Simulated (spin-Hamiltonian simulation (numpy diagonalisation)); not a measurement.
# χT and magnetisation of Mn²⁺

Computed from a spin Hamiltonian for Mn²⁺ in a powder, as isolated centres without exchange between them. Spin S = 5/2; g = 2.0065; D = −67.4 MHz; E = −20.5 MHz. χ is taken as moment over field at 0.5 T.

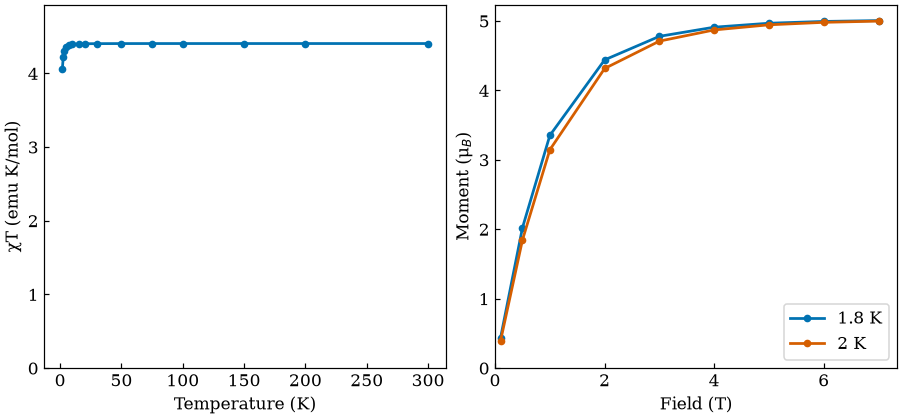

At 300 K χT is 4.405 emu K/mol, an effective moment of 5.94 μ_B. Free spins with S = 5/2 and these g values give the same: N_A μ_B² g² S(S + 1)/3k_B = 4.405. On cooling to 1.8 K it falls by 7.7 %. The field of 0.5 T used here begins to saturate the spins at such temperatures, which accounts for it. At 1.8 K and 7 T the moment is 5.01 μ_B, close to the saturation value g S = 5.02 μ_B.
